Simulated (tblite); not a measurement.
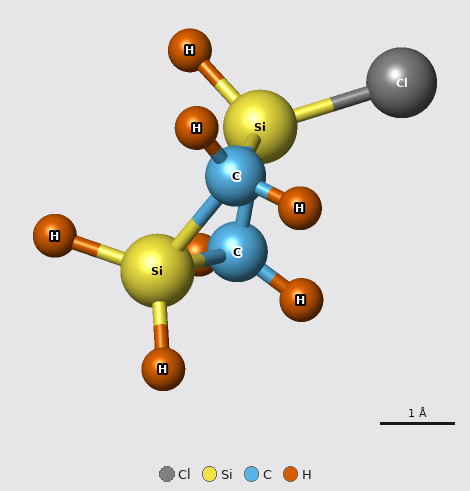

Figure 1. The input geometry (ball-and-stick view, seen at an oblique angle). Bond lengths as drawn: Cl–Si 2.04 Å, C–H 1.09 to 1.10 Å, C–Si 1.87 to 1.91 Å and H–Si 1.47 to 1.50 Å.

# Run report: C$_{2}$H$_{7}$ClSi$_{2}$, geometry relaxation

System: C$_{2}$H$_{7}$ClSi$_{2}$.
Method: GFN2-xTB geometry optimisation, gas phase (tblite 0.8.0).

It belongs to a series of runs on one base structure; here: constitutional isomer.

Output
```
step      E/eV     max force
  0    -431.44374    1.683
  1    -431.51329    0.630
  2    -431.54713    0.501
  3    -431.57292    0.470
  4    -431.59107    0.417
  5    -431.60246    0.184
  6    -431.60745    0.172
  7    -431.61156    0.180
  8    -431.61593    0.186
  9    -431.62008    0.161
 10    -431.62416    0.162
 11    -431.62874    0.178
 12    -431.63357    0.214
 13    -431.63716    0.139
 14    -431.63871    0.094
 15    -431.63938    0.087
 16    -431.64019    0.092
 17    -431.64153    0.124
 18    -431.64345    0.144
 19    -431.64576    0.161
 20    -431.64841    0.151
 21    -431.65179    0.194
 22    -431.65633    0.236
 23    -431.66234    0.232
 24    -431.66978    0.228
 25    -431.67750    0.212
 26    -431.68371    0.232
 27    -431.68826    0.212
 28    -431.69209    0.169
 29    -431.69395    0.205
 30    -431.69810    0.237
 31    -431.70065    0.160
 32    -431.70378    0.092
 33    -431.70453    0.091
 34    -431.70658    0.101
 35    -431.70874    0.111
 36    -431.71018    0.131
 37    -431.71162    0.101
 38    -431.71231    0.055
 39    -431.71269    0.052
 40    -431.71307    0.065
 41    -431.71369    0.070
 42    -431.71424    0.058
 43    -431.71450    0.034
 44    -431.71461    0.029
 45    -431.71472    0.026
 46    -431.71483    0.032
 47    -431.71498    0.037
 48    -431.71506    0.024
 49    -431.71509    0.014
 50    -431.71511    0.008
```

Trajectory as extended XYZ (Å, eV, eV/Å), 9 of the 51 frames kept, from step=0 to step=50
```
12
Properties=species:S:1:pos:R:3:forces:R:3 step=0 energy=-431.44374
Cl    2.9613    0.4621   -0.3807   -0.0920  -0.0130   0.2060
Si    1.1409    0.1655    0.4945    1.6490  -0.0200   0.3340
C    -0.1784    1.3100   -0.1778   -0.5690   0.7930   0.2480
Si   -1.3312   -0.1953   -0.0706   -1.1510  -0.3230  -0.2750
C     0.2125   -1.2986   -0.2513   -0.2170  -0.3630   0.1420
H     1.2440    0.1322    1.9823    0.0140   0.0330  -0.5670
H    -0.0138    1.6515   -1.2098   -0.0540  -0.0220   0.5210
H    -0.4569    2.1578    0.4632    0.1530  -0.1400  -0.4710
H    -2.2845   -0.3201   -1.1846    0.0000   0.0180   0.2160
H    -1.9647   -0.3406    1.2793    0.2410   0.0770  -0.5830
H     0.4671   -1.5061   -1.3014   -0.0720  -0.0400   0.5440
H     0.2047   -2.2191    0.3309    0.0980   0.0010  -0.3150
12
Properties=species:S:1:pos:R:3:forces:R:3 step=6 energy=-431.60745
Cl    3.0132    0.4697   -0.3718    0.0590   0.0060   0.0450
Si    1.2083    0.1692    0.4750    0.0710   0.0250   0.0190
C    -0.2003    1.2996   -0.1343   -0.0060   0.1410  -0.0360
Si   -1.3775   -0.2069   -0.1073   -0.0560  -0.0010  -0.0380
C     0.1938   -1.2905   -0.2096    0.0220  -0.1020  -0.0520
H     1.2683    0.1378    1.9339    0.1700   0.0240  -0.0130
H    -0.0232    1.6496   -1.1480    0.0090  -0.0200  -0.0770
H    -0.4564    2.1829    0.4400   -0.0290  -0.0530   0.1340
H    -2.3348   -0.3249   -1.1992   -0.0750  -0.0070  -0.0130
H    -1.9614   -0.3361    1.2257   -0.1450  -0.0180  -0.0290
H     0.4574   -1.5107   -1.2403    0.0100   0.0110  -0.0910
H     0.2138   -2.2405    0.3098   -0.0290  -0.0060   0.1510
12
Properties=species:S:1:pos:R:3:forces:R:3 step=12 energy=-431.63357
Cl    3.0567    0.4753   -0.3460    0.0230   0.0050  -0.0530
Si    1.2313    0.1729    0.4583   -0.2120   0.0060  -0.0290
C    -0.2065    1.3018   -0.1315    0.0770  -0.0410   0.0150
Si   -1.3947   -0.2092   -0.1298    0.1280   0.0280  -0.0200
C     0.1907   -1.2937   -0.2077    0.0280   0.0350   0.0070
H     1.3713    0.1535    1.9114    0.0520   0.0050   0.0110
H    -0.0285    1.6591   -1.1478   -0.0590   0.0630   0.1420
H    -0.4665    2.1629    0.4830    0.0330  -0.1200  -0.1130
H    -2.3784   -0.3278   -1.2038    0.0470   0.0060  -0.0360
H    -2.0348   -0.3433    1.1755   -0.0810  -0.0170   0.0440
H     0.4563   -1.5255   -1.2403   -0.0270  -0.0760   0.1110
H     0.2041   -2.2267    0.3526   -0.0080   0.1060  -0.0780
12
Properties=species:S:1:pos:R:3:forces:R:3 step=19 energy=-431.64576
Cl    3.0599    0.4769   -0.3756   -0.0480  -0.0020  -0.0470
Si    1.2372    0.1783    0.4528    0.0020  -0.0850  -0.0710
C    -0.2016    1.2993   -0.1224   -0.1100  -0.0050   0.0090
Si   -1.3968   -0.2083   -0.1353    0.0210  -0.0300  -0.0110
C     0.1920   -1.2940   -0.1983   -0.0530   0.0120   0.0330
H     1.4360    0.1625    1.9013   -0.0150   0.0040  -0.0220
H    -0.0495    1.7067   -1.1198    0.0350  -0.0480  -0.0270
H    -0.4714    2.1419    0.5022   -0.0040   0.0310   0.1300
H    -2.3523   -0.3217   -1.2428    0.0990   0.0170   0.0430
H    -2.0973   -0.3532    1.1519    0.0690   0.0180  -0.1440
H     0.4525   -1.5755   -1.2189   -0.0030   0.0490   0.0570
H     0.1925   -2.2137    0.3788    0.0070   0.0390   0.0520
12
Properties=species:S:1:pos:R:3:forces:R:3 step=25 energy=-431.67750
Cl    2.9976    0.4760   -0.5915   -0.1850  -0.0360   0.0030
Si    1.2485    0.1744    0.4025    0.1410   0.1390   0.0770
C    -0.2290    1.3206   -0.0517    0.1560  -0.0530   0.0380
Si   -1.3836   -0.2065   -0.1774   -0.1280   0.0370  -0.0380
C     0.1732   -1.3203   -0.1225    0.0920   0.0300  -0.0050
H     1.5962    0.1878    1.8268   -0.0440  -0.0050  -0.0690
H    -0.1060    1.8312   -1.0075    0.0130  -0.0560   0.0860
H    -0.4913    2.0887    0.6747    0.0320  -0.1330  -0.0460
H    -2.1465   -0.2849   -1.4170   -0.0910  -0.0180  -0.0740
H    -2.2472   -0.3773    0.9903    0.0030   0.0060   0.0000
H     0.4353   -1.7162   -1.1004    0.0190   0.0240  -0.0440
H     0.1540   -2.1742    0.5476   -0.0080   0.0660   0.0720
12
Properties=species:S:1:pos:R:3:forces:R:3 step=31 energy=-431.70065
Cl    2.8514    0.4628   -0.8715    0.0700   0.0130  -0.1430
Si    1.2813    0.1846    0.3553   -0.1290  -0.0130   0.0250
C    -0.2376    1.3086    0.0446   -0.0160   0.0270   0.0030
Si   -1.3859   -0.2029   -0.2582    0.1110   0.0020  -0.0790
C     0.1636   -1.3201   -0.0302   -0.0500  -0.0270  -0.0140
H     1.8067    0.2238    1.7118    0.0350   0.0040   0.1280
H    -0.1620    1.9609   -0.8225    0.0570   0.0150   0.0300
H    -0.4978    1.9449    0.8865   -0.0390  -0.0220  -0.0230
H    -1.9109   -0.2422   -1.6262   -0.0620  -0.0110   0.0610
H    -2.4336   -0.3999    0.7404   -0.0160   0.0060   0.0030
H     0.4213   -1.8729   -0.9308    0.0610  -0.0020   0.0400
H     0.1047   -2.0482    0.7748   -0.0240   0.0070  -0.0310
12
Properties=species:S:1:pos:R:3:forces:R:3 step=38 energy=-431.71231
Cl    2.7798    0.4535   -0.9821   -0.0320  -0.0050   0.0380
Si    1.2911    0.1866    0.3629   -0.0460  -0.0220   0.0040
C    -0.2330    1.3088    0.0691   -0.0140   0.0250  -0.0130
Si   -1.3667   -0.1985   -0.2983   -0.0060  -0.0300  -0.0460
C     0.1681   -1.3209   -0.0086   -0.0100  -0.0260  -0.0080
H     1.8589    0.2336    1.7088    0.0430   0.0070  -0.0280
H    -0.1356    2.0054   -0.7608    0.0010   0.0000   0.0350
H    -0.5310    1.8951    0.9343    0.0110   0.0060  -0.0230
H    -1.9018   -0.2399   -1.6608    0.0230   0.0040   0.0030
H    -2.4562   -0.3945    0.6595    0.0290   0.0060   0.0240
H     0.4600   -1.9152   -0.8723    0.0000   0.0260   0.0350
H     0.0677   -2.0148    0.8223   -0.0010   0.0080  -0.0220
12
Properties=species:S:1:pos:R:3:forces:R:3 step=44 energy=-431.71461
Cl    2.7238    0.4464   -1.0356    0.0100   0.0010  -0.0050
Si    1.2841    0.1855    0.3599    0.0130  -0.0100   0.0050
C    -0.2406    1.3092    0.0872   -0.0040   0.0020   0.0070
Si   -1.3616   -0.1995   -0.3247    0.0040   0.0140   0.0050
C     0.1609   -1.3258    0.0115    0.0100   0.0100   0.0090
H     1.9175    0.2434    1.6746    0.0140   0.0020  -0.0010
H    -0.1384    2.0396   -0.7113   -0.0090  -0.0160  -0.0140
H    -0.5400    1.8650    0.9716   -0.0250  -0.0140   0.0000
H    -1.8484   -0.2313   -1.7042    0.0130  -0.0010  -0.0010
H    -2.4726   -0.3947    0.6084    0.0120   0.0000   0.0050
H     0.4691   -1.9467   -0.8262   -0.0150   0.0110   0.0050
H     0.0475   -1.9917    0.8630   -0.0220   0.0010  -0.0160
12
Properties=species:S:1:pos:R:3:forces:R:3 step=50 energy=-431.71511
Cl    2.7165    0.4451   -1.0458   -0.0020  -0.0020   0.0000
Si    1.2859    0.1853    0.3609    0.0050   0.0050  -0.0040
C    -0.2416    1.3084    0.0918   -0.0040  -0.0030   0.0010
Si   -1.3601   -0.1977   -0.3291    0.0020  -0.0010   0.0040
C     0.1592   -1.3241    0.0166    0.0000  -0.0040   0.0010
H     1.9359    0.2464    1.6674    0.0000   0.0000   0.0020
H    -0.1421    2.0414   -0.7047    0.0020  -0.0010   0.0040
H    -0.5490    1.8560    0.9785    0.0000   0.0020  -0.0050
H    -1.8334   -0.2299   -1.7130    0.0020   0.0000   0.0020
H    -2.4731   -0.3948    0.6007   -0.0010   0.0010  -0.0030
H     0.4664   -1.9492   -0.8176    0.0010   0.0020  -0.0080
H     0.0366   -1.9875    0.8682   -0.0030   0.0000   0.0040
```

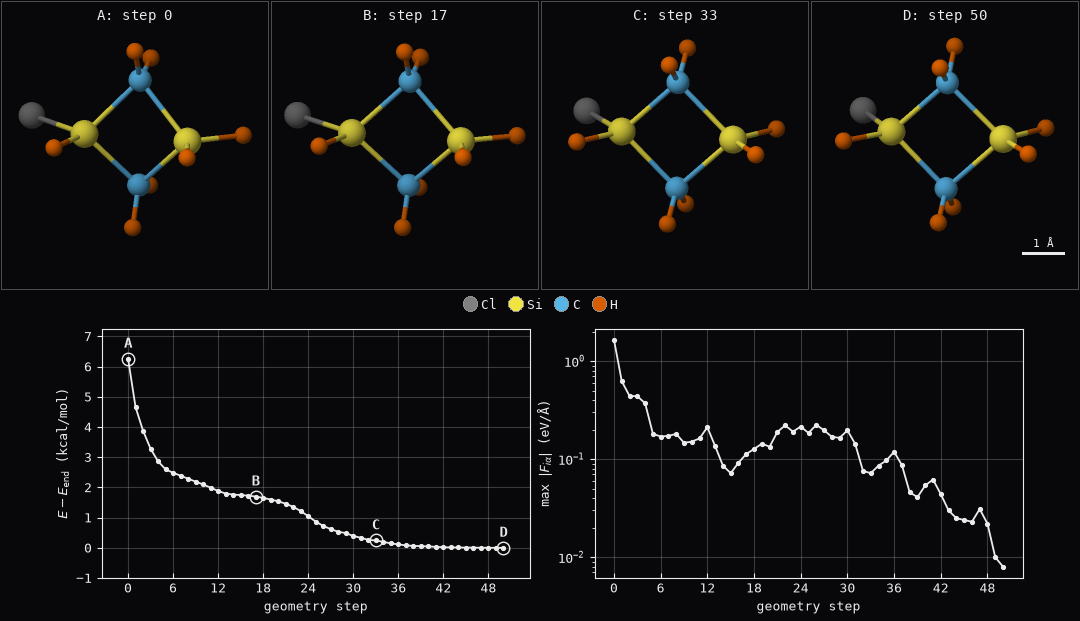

Figure 2. Frames of the relaxation (ball-and-stick view, seen at a tilt) above the curves, on which the letters mark them (steps are counted from 0).

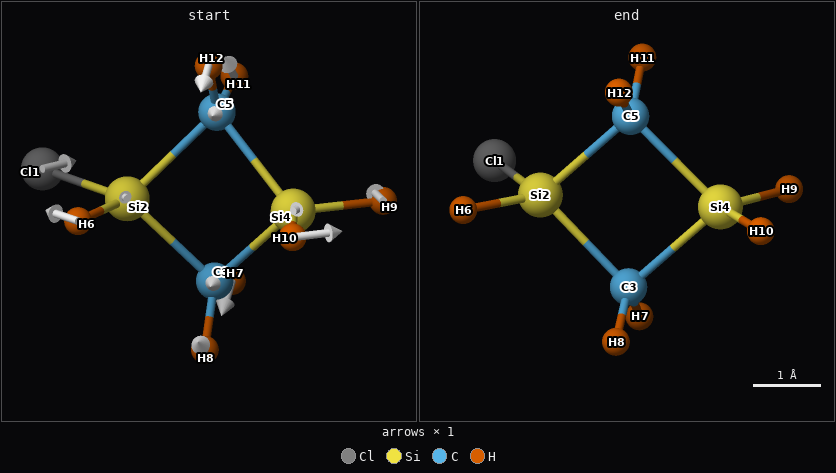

Figure 3. Before (left) and after (right) the relaxation, at one scale (ball-and-stick view, seen at a tilt). The white arrows give the displacements, at true length. The energy falls by 6.26 kcal/mol in 50 geometry steps. Largest force component: 1.6 eV/Å at the start, 0.008 eV/Å at the end. H10 moves most after the best rigid fit: 0.85 Å. Largest moves by element: H 0.85 Å, Cl 0.71 Å, C 0.28 Å, Si 0.26 Å. Among the contacts that change: Si2–C3 1.871 → 1.915 Å, Si4–H10 1.498 → 1.464 Å, Si2–H6 1.492 → 1.461 Å, Si2–C5 1.887 → 1.915 Å. Among the angles that change: Si2–C5–Si4 84.9° → 92.0°, Si2–C3–Si4 85.6° → 92.0°, H11–C5–H12 110.6° → 106.4°. (Atoms are counted from 1 in the order of the input.)

This output came from the following input.

The input
```
{"job": {"kind": "relax", "xc": "GFN2-xTB", "basis": "xTB"}, "charge": 0, "multiplicity": 1}
Cl     2.961300     0.462100    -0.380700
Si     1.140900     0.165500     0.494500
C     -0.178400     1.310000    -0.177800
Si    -1.331200    -0.195300    -0.070600
C      0.212500    -1.298600    -0.251300
H      1.244000     0.132200     1.982300
H     -0.013800     1.651500    -1.209800
H     -0.456900     2.157800     0.463200
H     -2.284500    -0.320100    -1.184600
H     -1.964700    -0.340600     1.279300
H      0.467100    -1.506100    -1.301400
H      0.204700    -2.219100     0.330900
```

The first line tells a small driver script what to run in tblite; the rest is the geometry in Å.

Run as:
```bash
OMP_NUM_THREADS=1 python <driver script> task.json out
```

Results in brief

- outcome: converged
- total energy: −431.7151 eV
- hardware: 1 CPU thread, shared host
- peak memory: 0.18 GiB

Cost: the GFN2-xTB geometry optimisation behind this (12 atoms in its input) took 0.27 s on one thread of Arm Neoverse V2. The machine was shared with other jobs, which can slow a run.
